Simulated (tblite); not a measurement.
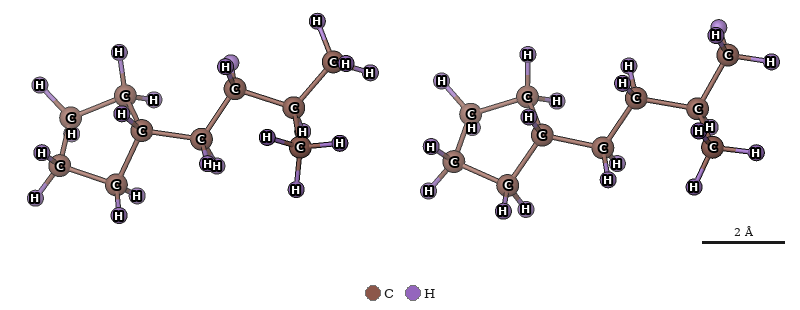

Two geometries of C$_{10}$H$_{20}$, drawn at one scale. One is the start of a relaxation, the other its converged end. Style: ball-and-stick. Shown at a tilt.

Level of theory: GFN2-xTB geometry optimisation, gas phase in tblite. 

Which one is relaxed?

Answer. The right one is the relaxed one. An H atom moves most after the best rigid fit: 1.02 Å. Largest moves by element: H 1.02 Å, C 0.30 Å. Among the contacts that change: C–H 1.138 → 1.088 Å, C–C 1.492 → 1.527 Å, C–C 1.507 → 1.538 Å, C–H 1.121 → 1.092 Å. Bond angles that change, for instance: C–C–C 106.1° → 113.8°, H–C–H 114.5° → 108.5°, C–C–H 114.0° → 108.6°. Groups turn about C–C by about 40°, C–C by about 35°. After 96 geometry steps the energy has fallen by 0.923 eV.

Cost: the GFN2-xTB geometry optimisation behind this (30 atoms in its input) took 1.6 s of wall time on one thread of Arm Neoverse N1, with a peak memory of 0.18 GiB. The host was shared with other jobs.
